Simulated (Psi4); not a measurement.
# CaF (SMILES [F][Ca]): UMP2/cc-pVDZ (density fitting, density fitting for correlation, sweep point 1)

What is the vertical doublet–quartet gap of CaF at UMP2/cc-pVDZ (density fitting, density fitting for correlation, sweep point 1)? Input form: a Python script.

The results are computed with Psi4 1.11.

## (1) Starting point

The species is CaF (2 atoms), meant as a doublet with charge 0. As SMILES, `[F][Ca]`. The shape comes from GFN2-xTB, which is rough for such elements, and wasn't checked as a minimum.

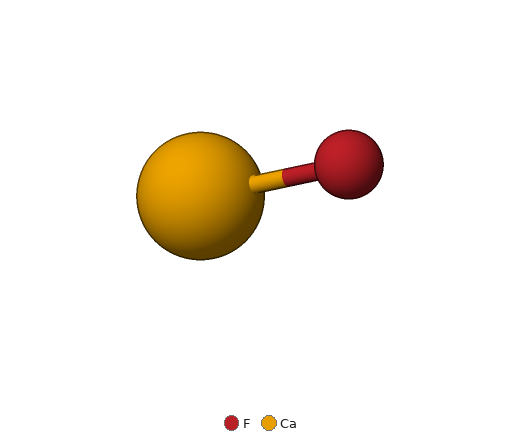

The structure, seen from a chosen angle (fluorine red, calcium amber).

## (2) The energy at UMP2/cc-pVDZ (density fitting, density fitting for correlation, sweep point 1)

File calc.py:

```python
import psi4

psi4.set_memory(1600000000)
psi4.set_num_threads(1)
psi4.set_output_file('run.log', False)

mol = psi4.geometry("""
0 2
F      0.000000     0.000000     0.000000
Ca     0.000000     0.000000     1.852950
symmetry c1
""")

psi4.set_options({
    'reference': 'uhf',
    'puream': True,
    'scf_type': 'df',
    'num_frozen_docc': 0,
    'maxiter': 150,
})

energy_value, wavefunction = psi4.energy('mp2/cc-pVDZ', return_wfn=True)
print('E =', round(energy_value, 9))
```

Run with:

```bash
$ python calc.py
```

run.log:

```text
[...]
  Running in c1 symmetry.
[...]
  Nuclear repulsion =   51.405541391079090
[...]
  Multiplicity = 2
[...]
  Nalpha       = 15
  Nbeta        = 14
[...]
    Number of basis functions: 41
[...]
   @DF-UHF iter   1:  -776.16383364561011   -7.52497e-01   1.20163e-02 ADIIS/DIIS
[...]
   @DF-UHF iter  13:  -776.26546361714475   -5.68434e-13   2.78293e-09 DIIS
[...]
   @S^2 Observed:                7.502908056E-01
[...]
    Orbital Energies [Eh]
    ---------------------
    Alpha Occupied:
       1A   -149.305820     2A    -26.180253     3A    -16.767908
       4A    -13.574919     5A    -13.574919     6A    -13.574745
       7A     -2.210652     8A     -1.492554     9A     -1.310443
      10A     -1.310443    11A     -1.271431    12A     -0.548211
      13A     -0.541972    14A     -0.541972    15A     -0.204897
    Alpha Virtual:
      16A      0.015593    17A      0.015593    18A      0.045068
      19A      0.103432    20A      0.103432    21A      0.118424
      22A      0.139518    23A      0.139518    24A      0.150355
      25A      0.204822    26A      0.204822    27A      0.277679
[...]
  @DF-UHF Final Energy:  -776.26546361714475
   => Energetics <=
    Nuclear Repulsion Energy =             51.4055413910790904
    One-Electron Energy =               -1170.7498270568175940
    Two-Electron Energy =                 343.0788220485937359
    Total Energy =                       -776.2654636171446327
  UHF NO Occupations:
  HONO-2 :   13  A 1.9999643
  HONO-1 :   14  A 1.9999543
[...]
 Multipole Moments:
 ------------------------------------------------------------------------------------
     Multipole            Electronic (a.u.)      Nuclear  (a.u.)        Total (a.u.)
 ------------------------------------------------------------------------------------
 L = 1.  Multiply by 2.5417464519 to convert [e a0] to [Debye]
 Dipole X            :          0.0000000            0.0000000            0.0000000
 Dipole Y            :         -0.0000000            0.0000000           -0.0000000
 Dipole Z            :         -0.3205083            1.2058556            0.8853474
 Magnitude           :                                                    0.8853474
[...]
```

The script printed:

```text
E = -776.562227598
```

It took 2.3 s on 1 thread of Intel Xeon 6975P-C (Granite Rapids), shared host; peak memory 0.27 GiB.

## (3) The quartet at the same level

File caf.py:

```python
import psi4

psi4.set_memory('1600 MB')
psi4.set_num_threads(1)
psi4.set_output_file('output.dat', False)

geom = psi4.geometry("""
0 4
F      0.000000     0.000000     0.000000
Ca     0.000000     0.000000     1.852950
symmetry c1
""")

psi4.set_options({
    'reference': 'uhf',
    'puream': True,
    'scf_type': 'df',
    'num_frozen_docc': 0,
    'maxiter': 150,
})

e = psi4.energy('mp2/cc-pVDZ')
print(f'mp2/cc-pVDZ energy: {e:.10f} Eh')
```

Run with:

```bash
$ python caf.py
```

output.dat:

```text
[...]
  Running in c1 symmetry.
[...]
  Nuclear repulsion =   51.405541391079090
[...]
  Multiplicity = 4
[...]
  Nalpha       = 16
  Nbeta        = 13
[...]
    Number of basis functions: 41
[...]
   @DF-UHF iter   1:  -775.96276287588068   -5.51426e-01   5.29733e-03 ADIIS/DIIS
[...]
   @DF-UHF iter  14:  -776.00895863427195   -4.43379e-12   7.21735e-09 DIIS
[...]
   @S^2 Observed:                3.752922660E+00
[...]
    Orbital Energies [Eh]
    ---------------------
    Alpha Occupied:
       1A   -149.380641     2A    -26.585919     3A    -16.843793
       4A    -13.651271     5A    -13.651203     6A    -13.650116
       7A     -2.289592     8A     -1.873659     9A     -1.402400
      10A     -1.377339    11A     -1.375732    12A     -1.004262
      13A     -0.906643    14A     -0.906504    15A     -0.247781
      16A     -0.152607
    Alpha Virtual:
      17A      0.007199    18A      0.021528    19A      0.074991
      20A      0.076291    21A      0.088357    22A      0.093876
      23A      0.103092    24A      0.130375    25A      0.158866
[...]
  @DF-UHF Final Energy:  -776.00895863427195
   => Energetics <=
    Nuclear Repulsion Energy =             51.4055413910790904
    One-Electron Energy =               -1166.0843081428602090
    Two-Electron Energy =                 338.6698081175090920
    Total Energy =                       -776.0089586342719485
  UHF NO Occupations:
  HONO-2 :   14  A 1.0000000
  HONO-1 :   15  A 1.0000000
[...]
 Multipole Moments:
 ------------------------------------------------------------------------------------
     Multipole            Electronic (a.u.)      Nuclear  (a.u.)        Total (a.u.)
 ------------------------------------------------------------------------------------
 L = 1.  Multiply by 2.5417464519 to convert [e a0] to [Debye]
 Dipole X            :          0.0000000            0.0000000            0.0000000
 Dipole Y            :          0.0000000            0.0000000            0.0000000
 Dipole Z            :         -2.3318874            1.2058556           -1.1260317
 Magnitude           :                                                    1.1260317
[...]
```

The script printed:

```text
mp2/cc-pVDZ energy: -776.2437002754 Eh
```

Run time: 2.1 s. Hardware: 1 thread of Intel Xeon 6975P-C (Granite Rapids), shared host; peak memory 0.27 GiB.

## (4) Results

At UMP2/cc-pVDZ (density fitting, density fitting for correlation, sweep point 1):

| quantity | value |
| --- | --- |
| doublet: total energy | -776.56223 Eh |
| doublet: HOMO energy (Hartree–Fock orbitals) (highest over α and β) | -5.58 eV |
| doublet: LUMO energy (Hartree–Fock orbitals) (lowest over α and β) | 0.20 eV |
| doublet: correlation energy | -296.8 mEh |
| doublet: ⟨S²⟩ of the reference determinant | 0.750 |
| quartet: total energy | -776.24370 Eh |
| quartet: HOMO energy (Hartree–Fock orbitals) (highest over α and β) | -4.15 eV |
| quartet: LUMO energy (Hartree–Fock orbitals) (lowest over α and β) | -3.32 eV |
| quartet: correlation energy | -234.7 mEh |
| quartet: ⟨S²⟩ of the reference determinant | 3.753 |
| vertical energy of the quartet above the doublet | 8.668 eV |

At this shape the quartet lies 8.67 eV (200 kcal/mol) above the doublet.
